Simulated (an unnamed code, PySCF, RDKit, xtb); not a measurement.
# C3H9Y: ranking a sample of isomers

Which of a sample of isomers of C3H9Y is the most stable in the gas at 298.15 K, and what are its properties? The sample is small against all isomers, and the most stable one of this formula need not be in it. One structure proposed beforehand is put among the starts (marked given), to see whether the search confirms or beats it.

The funnel: GFN2-xTB relaxations, single points with a density functional, relaxations at PBE0-D4/def2-SVP, harmonic vibrations (at GFN2-xTB), and a last energy at a higher level. All values are calculated.

1 further run of the same task is left out (it didn't finish).

### Step 1. Drawing up candidates

Isomers were drawn by moving bonds and hydrogen atoms under normal valences; this is a sample, not all of them. O–O, O–halogen and N–halogen bonds and N–N–N chains are not drawn. That gives 1 candidate.

```csv
label,SMILES,spin
c240,[CH3][Y]([CH3])[CH3],singlet
```

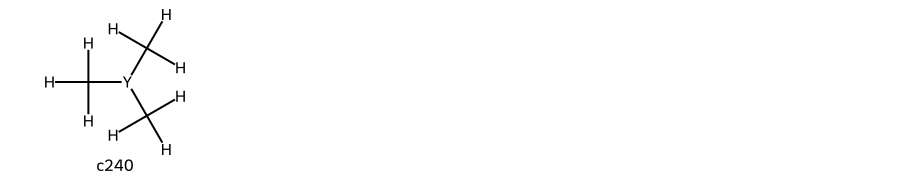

Structural formulas of the candidates.

Candidates are built by distance geometry, with a force field where one applies, in up to four conformers (letters a to d). 6 more come from a given structure, shaken or with two atoms exchanged.

### Step 2. Cheap relaxation of all starts

All 10 starts are relaxed the same way. One of them, c240b (drawn by moving bonds, embedded by distance geometry), in full:

start.xyz

```xyz
13
c240b
C     -0.354572     2.972481     0.355088
C      1.064269    -1.273909    -0.388161
C     -2.635001     0.187070     2.745627
Y     -1.165099     0.158229     0.580637
H     -1.179945     3.290352    -0.225178
H      0.631832     2.940891    -0.236396
H     -0.235681     3.389270     1.303636
H      0.906060    -2.189252    -0.910735
H      1.199103    -0.446057    -1.171940
H      1.894097    -1.267599     0.314406
H     -2.304603    -0.812172     3.187422
H     -3.698614     0.218619     2.426550
H     -2.236531     0.987655     3.366193
```

On the command line:

```console
$ xtb start.xyz --gfn 2 --opt
```

Output (excerpt; [...] marks lines left out):

```text
* xtb version 6.7.1
[...]
          :  # basis functions                  31          :
[...]
          :  # electrons                        24          :
[...]
          :  Hamiltonian                  GFN2-xTB          :
[...]
          :  net charge                          0          :
          :  unpaired electrons                  0          :
[...]
   *** convergence criteria satisfied after 172 iterations ***
[...]
   *** GEOMETRY OPTIMIZATION CONVERGED AFTER 54 ITERATIONS ***
[...]
   *** convergence criteria satisfied after 3 iterations ***
[...]
         ::                     SUMMARY                     ::
         :::::::::::::::::::::::::::::::::::::::::::::::::::::
         :: total energy             -12.136189579604 Eh    ::
         :: gradient norm              0.000540219701 Eh/a0 ::
         :: HOMO-LUMO gap              0.817184205195 eV    ::
         ::.................................................::
         :: SCC energy               -12.287101341870 Eh    ::
         :: -> isotropic ES            0.012997736686 Eh    ::
         :: -> anisotropic ES          0.005909165583 Eh    ::
         :: -> anisotropic XC          0.003798828777 Eh    ::
         :: -> dispersion             -0.005485719973 Eh    ::
         :: repulsion energy           0.150911762266 Eh    ::
         :: add. restraining           0.000000000000 Eh    ::
         :: total charge               0.000000000635 e     ::
         :::::::::::::::::::::::::::::::::::::::::::::::::::::
[...]
        12        2.0000           -0.3342474              -9.0953 (HOMO)
        13        0.0000           -0.3042164              -8.2781 (LUMO)
[...]
     #   Z          covCN         q      C6AA      α(0)
     1   6          3.552    -0.237    26.451     7.515
     2   6          3.552    -0.237    26.450     7.515
     3   6          3.552    -0.237    26.450     7.515
     4  39          2.392     0.433   316.319    39.717
     5   1          0.926     0.028     2.610     2.526
     6   1          0.926     0.029     2.594     2.519
     7   1          0.936     0.035     2.513     2.478
     8   1          0.926     0.029     2.603     2.523
     9   1          0.926     0.029     2.604     2.523
    10   1          0.936     0.035     2.511     2.478
    11   1          0.926     0.029     2.600     2.521
    12   1          0.926     0.029     2.607     2.525
    13   1          0.936     0.035     2.514     2.479
[...]
     #   Z sym  total        # sym  WBO       # sym  WBO       # sym  WBO
 ---------------------------------------------------------------------------
     1   6      3.896 --     5      0.960     6      0.958     7      0.927
                             4      0.747     3      0.151     2      0.150
     2   6      3.896 --     8      0.959     9      0.959    10      0.927
                             4      0.747     3      0.150     1      0.150
     3   6      3.896 --    12      0.959    11      0.958    13      0.927
                             4      0.747     1      0.151     2      0.150
     4  39      2.682 --     2      0.747     1      0.747     3      0.747
     5   1      0.999 --     1      0.960
     6   1      0.999 --     1      0.958
     7   1      0.999 --     1      0.927
     8   1      0.999 --     2      0.959
     9   1      0.999 --     2      0.959
    10   1      0.999 --     2      0.927
[...]
molecular dipole:
                 x           y           z       tot (Debye)
 q only:       -0.356      -0.088      -0.427
   full:       -0.679      -0.165      -0.811       2.721
molecular quadrupole (traceless):
[...]
          | TOTAL ENERGY              -12.136189579604 Eh   |
          | GRADIENT NORM               0.000540219701 Eh/α |
          | HOMO-LUMO GAP               0.817184205195 eV   |
           -------------------------------------------------
[...]
```

### Step 3. Distinct minima at GFN2-xTB

10 of the 10 relaxations converged; 5 ended on a minimum already found. 5 distinct structures remain:

```csv
label,start,SMILES after,spin,energy (kcal/mol),note
c918,altered,[CH3][C][CH3].[YH3] ‡,singlet,0.0,loosely bound
c464,altered,[CH3][C][CH3].[YH3] ‡,triplet,32.8,loosely bound
c240b,drawn,[CH3][Y]([CH3])[CH3] ‡,singlet,38.9,
c240a,given,[CH3][Y]([CH3])[CH3] ‡,singlet,39.0,
c776,altered,[CH3][Y]([CH3])[CH3] ‡,triplet,70.5,
```

‡ marks the bonded skeleton alone, with all bonds drawn single: no Lewis structure was assigned that passes a check against the bond lengths.

GFN2-xTB has no spin polarisation, so it can't rank spin states and is rough for open shells.

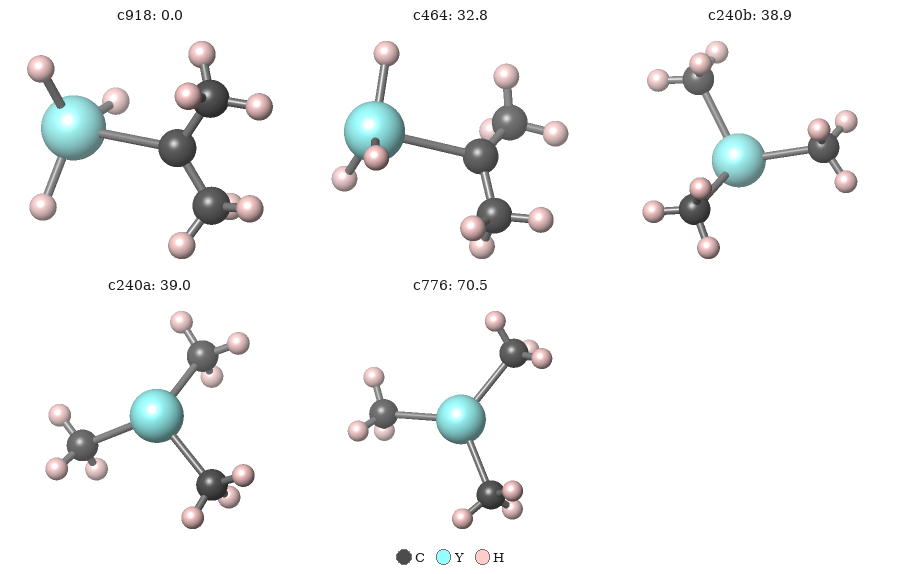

The 5 lowest minima that did not fall apart, with their GFN2-xTB energies in kcal/mol.

### Step 4. Screening with a density functional

A choice of the minima (the low ones first, few conformers of a pattern, up to a cap) and the lowest that fell apart get a single point at r2SCAN-D4/def2-SVP on the tight-binding geometry, and one at HF/STO-3G for comparison. The lowest singlets are also tried as triplets at the same geometry (label ending in t). The first, c240a:

input.yaml

```yaml
crystal:
  periodic: [false, false, false]
  atoms:
    - symbol: C
      position_ang: [-0.721350, 2.046440, -0.661530]
    - symbol: C
      position_ang: [1.658830, -0.139100, 1.533640]
    - symbol: C
      position_ang: [-0.810120, -1.902090, -1.006270]
    - symbol: "Y"
      position_ang: [0.570860, 0.022550, -0.599960]
    - symbol: H
      position_ang: [-0.143540, 2.974760, -0.658460]
    - symbol: H
      position_ang: [-1.322630, 2.039400, 0.261600]
    - symbol: H
      position_ang: [-1.420590, 2.106320, -1.500820]
    - symbol: H
      position_ang: [2.308920, -1.009210, 1.661520]
    - symbol: H
      position_ang: [0.844720, -0.233120, 2.270160]
    - symbol: H
      position_ang: [2.243440, 0.742310, 1.811790]
    - symbol: H
      position_ang: [-1.239870, -1.975010, -2.009470]
    - symbol: H
      position_ang: [-1.652120, -1.816760, -0.301370]
    - symbol: H
      position_ang: [-0.316540, -2.856490, -0.800840]
basis:
  gaussian:
    orbitals: def2-SVP
hamiltonian:
  xc: r2scan
  dispersion: d4
scf:
  lower_state_search: off
output: {orbitals: {seedname: orbitals}}
```

On the command line:

```console
$ dft run input.yaml --threads 2 --pin off --max-ram 5220MiB --events-out events.jsonl --progress --plain --runs-dir runs
```

Output (excerpt; [...] marks lines left out):

```text
Warning: RAYON_NUM_THREADS=2 ignored (pool sized by the plan → 2); use --threads N
Functional definition: r2SCAN
  name "r2SCAN"
[...]
1285 factors; their error is unknown
[...]
mean field -4295.38998853 eV, -157.8526705587 hartree, gradient 2.3e-6 eV, S^2 0.000000; 0 other end points of the search recorded, 0 dependent functions left out
reference -4295.39001134 eV, -157.8526713967 hartree; 19, 19 occupied and 99, 99 virtual orbitals, 1285 factors
Total energy: -4295.44153214 eV, -157.8545647513 hartree
Checks for a lower state left out: stability, starts, cluster_reference, orbital_swaps, neighbouring_geometries, increment
```

It took 2.7 s on 2 threads of Arm Neoverse V2, shared host; peak memory 0.14 GiB.

Relative energies in kcal/mol, each column from its lowest structure that stays in one piece:

```csv
label,SMILES,spin,GFN2-xTB,HF/STO-3G,r2SCAN-D4/def2-SVP
c240b,[CH3][Y]([CH3])[CH3] ‡,singlet,38.9,1.7,0.0
c240a,[CH3][Y]([CH3])[CH3] ‡,singlet,39.0,0.0,0.3
c240bt,[CH3][Y]([CH3])[CH3] ‡,triplet,–,–,63.3
c918,[CH3][C][CH3].[YH3] ‡,singlet,0.0,79.7,86.7
c464,[CH3][C][CH3].[YH3] ‡,triplet,32.8,84.3,99.7
```

‡ marks the bonded skeleton alone, with all bonds drawn single: no Lewis structure was assigned that passes a check against the bond lengths.

### Step 5. Refinement at PBE0-D4/def2-SVP

3 candidates are relaxed at PBE0-D4/def2-SVP (chosen among the lowest in one piece, with other spins of them). The first, c240a:

input.yaml

```yaml
crystal:
  periodic: [false, false, false]
  atoms:
    - {symbol: C, position_ang: [-0.721350, 2.046440, -0.661530]}
    - {symbol: C, position_ang: [1.658830, -0.139100, 1.533640]}
    - {symbol: C, position_ang: [-0.810120, -1.902090, -1.006270]}
    - {symbol: Y, position_ang: [0.570860, 0.022550, -0.599960]}
    - {symbol: H, position_ang: [-0.143540, 2.974760, -0.658460]}
    - {symbol: H, position_ang: [-1.322630, 2.039400, 0.261600]}
    - {symbol: H, position_ang: [-1.420590, 2.106320, -1.500820]}
    - {symbol: H, position_ang: [2.308920, -1.009210, 1.661520]}
    - {symbol: H, position_ang: [0.844720, -0.233120, 2.270160]}
    - {symbol: H, position_ang: [2.243440, 0.742310, 1.811790]}
    - {symbol: H, position_ang: [-1.239870, -1.975010, -2.009470]}
    - {symbol: H, position_ang: [-1.652120, -1.816760, -0.301370]}
    - {symbol: H, position_ang: [-0.316540, -2.856490, -0.800840]}
basis:
  gaussian: {orbitals: def2-SVP}
hamiltonian: {xc: {name: PBE0}, dispersion: d4}
scf: {lower_state_search: "off"}
relax: {f_tol: 0.006}
```

On the command line:

```console
$ dft run input.yaml --threads 2 --pin off --max-ram 5220MiB --events-out events.jsonl --progress --plain --runs-dir runs
```

Output (excerpt; [...] marks lines left out):

```text
Warning: RAYON_NUM_THREADS=2 ignored (pool sized by the plan → 2); use --threads N
[...]
Functional definition: PBE0
  name "PBE0"
[...]
1302 factors; integrals over basis functions are off by at most 3.5e-4 eV
[...]
mean field -4292.73915335 eV, -157.7552541626 hartree, gradient 6.6e-6 eV, S^2 0.000000; 0 other end points of the search recorded, 0 dependent functions left out
[...]
reference -4292.73920353 eV, -157.7552560064 hartree; 19, 19 occupied and 99, 99 virtual orbitals, 1302 factors
relax step   1: F+E_penalty+E_count = -4292.90474547 eV  Δ(F+E_penalty+E_count) = +0.000e0 eV  max|allowed force component| = 9.318e-1 eV/Å  Δτ_max = 0.0000 Å  (16 SCF iters, accepted)
[...]
relax step   8: F+E_penalty+E_count = -4292.99154942 eV  Δ(F+E_penalty+E_count) = -6.631e-4 eV  max|allowed force component| = 5.271e-2 eV/Å  Δτ_max = 0.0325 Å  (18 SCF iters, accepted)
[...]
Atom 4 at    -0.209920     2.862103    -1.134778 Å, force    -0.000156     0.000708    -0.001045 eV/Å
Atom 5 at    -0.873249     2.349880     0.421944 Å, force    -0.000163     0.000631     0.000976 eV/Å
Atom 6 at    -1.681200     1.869924    -1.083626 Å, force    -0.000926     0.000166    -0.000354 eV/Å
Atom 7 at     2.595263    -0.709159     1.467985 Å, force     0.005163    -0.001094    -0.000535 eV/Å
Atom 8 at     0.971020    -0.816417     2.154651 Å, force    -0.002580    -0.003185     0.002398 eV/Å
Atom 9 at     1.764683     0.763226     2.014682 Å, force     0.000337     0.004987     0.002710 eV/Å
Atom 10 at    -0.804598    -2.173903    -2.030870 Å, force     0.000844    -0.001910    -0.004174 eV/Å
Atom 11 at    -1.868386    -1.531119    -0.774033 Å, force    -0.004041     0.001640     0.000709 eV/Å
Atom 12 at    -0.572073    -2.662260    -0.339911 Å, force     0.000471    -0.002424     0.002048 eV/Å
Dipole moment:     0.583185     0.038773    -0.598154 e Å
Checks for a lower state left out: stability, starts, cluster_reference, orbital_swaps, neighbouring_geometries, increment
```

It took 73 s on 2 threads of Arm Neoverse V2, shared host; peak memory 0.24 GiB.

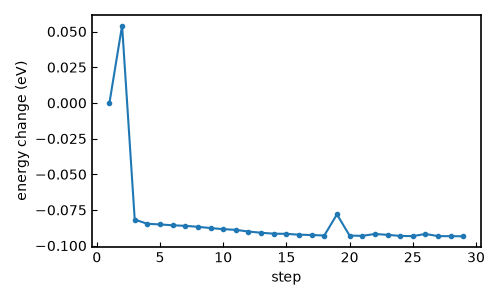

Energy along the run, all evaluated steps.

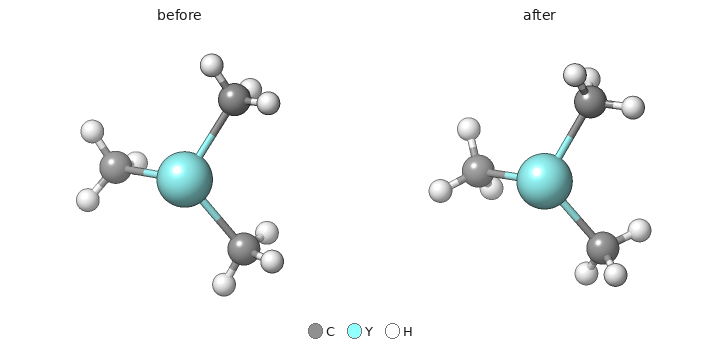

Before and after, at one scale.

After the run. Bond lengths: C1–Y4 2.336 Å, C2–Y4 2.336 Å, C3–Y4 2.336 Å, C1–H5 1.108 Å, C1–H6 1.108 Å, C1–H7 1.107 Å, C2–H8 1.108 Å, C2–H9 1.108 Å, C2–H10 1.107 Å, C3–H11 1.108 Å, C3–H12 1.108 Å, C3–H13 1.107 Å. Some angles: C1–Y4–C2 109.7°, C1–Y4–C3 110.0°, C2–Y4–C3 109.7°, Y4–C1–H5 115.1°, Y4–C1–H6 109.8°, Y4–C1–H7 112.6°, Y4–C2–H8 115.0°, Y4–C2–H9 109.3°, Y4–C2–H10 113.1°, Y4–C3–H11 115.0°.

### Step 6. After refinement

```csv
label,spin,r2SCAN-D4/def2-SVP (kcal/mol),"PBE0-D4/def2-SVP, relaxed (kcal/mol)",time
c240a,singlet,0.3,0.0,73 s
c240b,singlet,0.0,0.2,31 s
c240bt,triplet,63.3,56.4,4.1 min
```

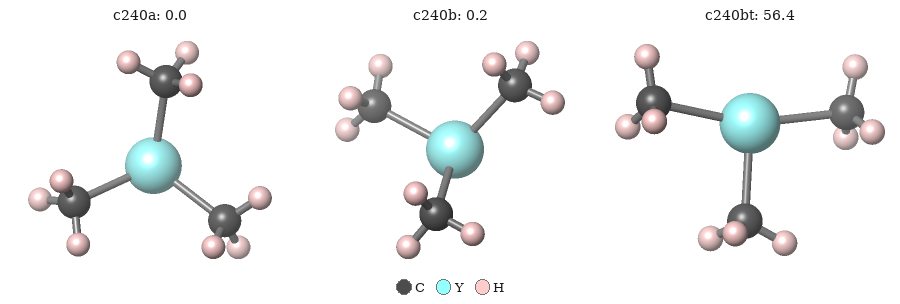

The relaxed structures, with energies at PBE0-D4/def2-SVP in kcal/mol.

### Step 7. Harmonic analysis of the finalists

The lowest few in one piece go on as finalists. In this search the thermal terms come from GFN2-xTB at its own nearest minimum. The first, c240a:

start.xyz

```xyz
13
c240a
C     -0.687740     2.007528    -0.615289
C      1.611211    -0.200438     1.492564
C     -0.814958    -1.798535    -0.988184
Y      0.569957     0.039169    -0.585145
H     -0.209920     2.862103    -1.134778
H     -0.873249     2.349880     0.421944
H     -1.681200     1.869924    -1.083626
H      2.595263    -0.709159     1.467985
H      0.971020    -0.816417     2.154651
H      1.764683     0.763226     2.014682
H     -0.804598    -2.173903    -2.030870
H     -1.868386    -1.531119    -0.774033
H     -0.572073    -2.662260    -0.339911
```

On the command line:

```console
$ xtb start.xyz --gfn 2 --ohess tight
```

Output (excerpt; [...] marks lines left out):

```text
* xtb version 6.7.1
[...]
          :  # basis functions                  31          :
[...]
          :  # electrons                        24          :
[...]
          :  Hamiltonian                  GFN2-xTB          :
[...]
          :  net charge                          0          :
          :  unpaired electrons                  0          :
[...]
   *** convergence criteria satisfied after 51 iterations ***
[...]
   *** GEOMETRY OPTIMIZATION CONVERGED AFTER 44 ITERATIONS ***
[...]
   *** convergence criteria satisfied after 3 iterations ***
[...]
         ::                     SUMMARY                     ::
         :::::::::::::::::::::::::::::::::::::::::::::::::::::
         :: total energy             -12.136190411164 Eh    ::
         :: gradient norm              0.000270574976 Eh/a0 ::
         :: HOMO-LUMO gap              0.817467405087 eV    ::
         ::.................................................::
         :: SCC energy               -12.287332742798 Eh    ::
         :: -> isotropic ES            0.013015612909 Eh    ::
         :: -> anisotropic ES          0.005891363375 Eh    ::
         :: -> anisotropic XC          0.003801719973 Eh    ::
         :: -> dispersion             -0.005485146198 Eh    ::
         :: repulsion energy           0.151142331634 Eh    ::
         :: add. restraining           0.000000000000 Eh    ::
         :: total charge               0.000000000648 e     ::
         :::::::::::::::::::::::::::::::::::::::::::::::::::::
[...]
        12        2.0000           -0.3343256              -9.0975 (HOMO)
        13        0.0000           -0.3042829              -8.2800 (LUMO)
[...]
molecular dipole:
                 x           y           z       tot (Debye)
 q only:        0.393       0.020      -0.403
   full:        0.746       0.035      -0.765       2.716
molecular quadrupole (traceless):
[...]
          | TOTAL ENERGY              -12.136190411182 Eh   |
          | TOTAL ENTHALPY            -12.025527990526 Eh   |
          | TOTAL FREE ENERGY         -12.072614971760 Eh   |
          | GRADIENT NORM               0.000270327838 Eh/α |
[...]
```

### Step 8. Thermal terms of the finalists

As xtb prints them, at 298.15 K, with its own treatment of low modes:

```csv
label,SMILES,spin,lowest mode (cm⁻¹),zero-point (kcal/mol),G − E (kcal/mol)
c240a,[CH3][Y]([CH3])[CH3] ‡,singlet,23,62.5,39.9
c240b,[CH3][Y]([CH3])[CH3] ‡,singlet,27,62.5,39.9
c240bt,[CH3][Y]([CH3])[CH3] ‡,triplet,12i,61.9,38.4
```

‡ marks the bonded skeleton alone, with all bonds drawn single: no Lewis structure was assigned that passes a check against the bond lengths.

c240bt keeps an imaginary mode, a small one that points to a nearly free motion; the harmonic terms are rough for it.

### Step 9. Last filter: a higher level

Single points at CCSD(T)/def2-SVP + MP2/def2-TZVPP - MP2/def2-SVP on the refined geometries decide the order.

c240a, CCSD(T)/def2-SVP:

input.yaml

```yaml
crystal:
  periodic: [false, false, false]
  atoms:
    - {symbol: C, position_ang: [-0.687740, 2.007528, -0.615289]}
    - {symbol: C, position_ang: [1.611211, -0.200438, 1.492564]}
    - {symbol: C, position_ang: [-0.814958, -1.798535, -0.988184]}
    - {symbol: Y, position_ang: [0.569957, 0.039169, -0.585145]}
    - {symbol: H, position_ang: [-0.209920, 2.862103, -1.134778]}
    - {symbol: H, position_ang: [-0.873249, 2.349880, 0.421944]}
    - {symbol: H, position_ang: [-1.681200, 1.869924, -1.083626]}
    - {symbol: H, position_ang: [2.595263, -0.709159, 1.467985]}
    - {symbol: H, position_ang: [0.971020, -0.816417, 2.154651]}
    - {symbol: H, position_ang: [1.764683, 0.763226, 2.014682]}
    - {symbol: H, position_ang: [-0.804598, -2.173903, -2.030870]}
    - {symbol: H, position_ang: [-1.868386, -1.531119, -0.774033]}
    - {symbol: H, position_ang: [-0.572073, -2.662260, -0.339911]}
basis:
  gaussian: {orbitals: def2-SVP}
correlation: {method: ccsd_t, frozen_orbitals: {H: 0, "Y": 0, C: 1}}
```

On the command line:

```console
$ dft run input.yaml --threads 2 --pin off --max-ram 5220MiB --events-out events.jsonl --progress --plain --runs-dir runs
```

Output (excerpt; [...] marks lines left out):

```text
Warning: RAYON_NUM_THREADS=2 ignored (pool sized by the plan → 2); use --threads N
Functional definition: HF
  name "HF"
[...]
1227 factors; integrals over basis functions are off by at most 1.3e-3 eV
[...]
mean field -4261.17907256 eV, -156.5954425858 hartree, gradient 1.7e-6 eV, S^2 0.000000; 0 other end points of the search recorded, 0 dependent functions left out
3 core orbitals not correlated: weight in the atoms' cores, before any rotation towards them, 1.000 or more for the frozen orbitals, at most 0.000 for the correlated occupied ones
reference -4261.17907256 eV, -156.5954425858 hartree; 16, 16 occupied and 99, 99 virtual orbitals, 1227 factors
second order -17.10683787 eV of doubles, -0.00000000 eV of singles
cycle   1  -18.13517414 eV  change    -1.0e0 eV  update   9.8e-2
[...]
cycle  10  -18.68583862 eV  change    2.9e-5 eV  update   2.5e-5
perturbative correction -0.54451876 eV, -0.0200106955 hartree
Total energy: -4280.40942995 eV, -157.3021451850 hartree
```

It took 22 s on 2 threads of Arm Neoverse V2, shared host; peak memory 0.74 GiB.

### Step 10. c240a at MP2/def2-TZVPP

input.yaml: that of step 9 with these lines changed.

```diff
@@ -17,3 +17,6 @@
 basis:
-  gaussian: {orbitals: def2-SVP}
-correlation: {method: ccsd_t, frozen_orbitals: {H: 0, "Y": 0, C: 1}}
+  gaussian:
+    orbitals: def2-TZVPP
+correlation:
+  method: mp2
+  frozen_orbitals: {H: 0, "Y": 0, C: 1}
```

On the command line:

```console
$ dft run input.yaml --threads 2 --pin off --max-ram 5220MiB --events-out events.jsonl --progress --plain --runs-dir runs
```

Output:

```text
Warning: RAYON_NUM_THREADS=2 ignored (pool sized by the plan → 2); use --threads N
[... 2 set-up lines as earlier in the session ...]
  exchange = exact_x
  correlation = 0
1611 factors; integrals over basis functions are off by at most 1.3e-3 eV
mean field evaluation 1: about -4258.5387 eV, gradient 5.1e1 eV
mean field evaluation 2: about -4258.6109 eV, gradient 5.1e1 eV
mean field evaluation 4: about -4265.0070 eV, gradient 3.4e0 eV
mean field evaluation 8: about -4265.0925 eV, gradient 2.9e-1 eV
mean field evaluation 16: about -4265.0934 eV, gradient 2.6e-6 eV
mean field -4265.09337192 eV, -156.7392904338 hartree, gradient 2.6e-6 eV, S^2 0.000000; 0 other end points of the search recorded, 0 dependent functions left out
3 core orbitals not correlated: weight in the atoms' cores, before any rotation towards them, 1.000 or more for the frozen orbitals, at most 0.000 for the correlated occupied ones
reference -4265.09337192 eV, -156.7392904338 hartree; 16, 16 occupied and 256, 256 virtual orbitals, 1611 factors
second order -22.21965650 eV of doubles, -0.00000000 eV of singles
Total energy: -4287.31302842 eV, -157.5558477491 hartree
```

It took 7.2 s on 2 threads of Arm Neoverse V2, shared host; peak memory 0.67 GiB.

(Part 1 of 2 ends here.)
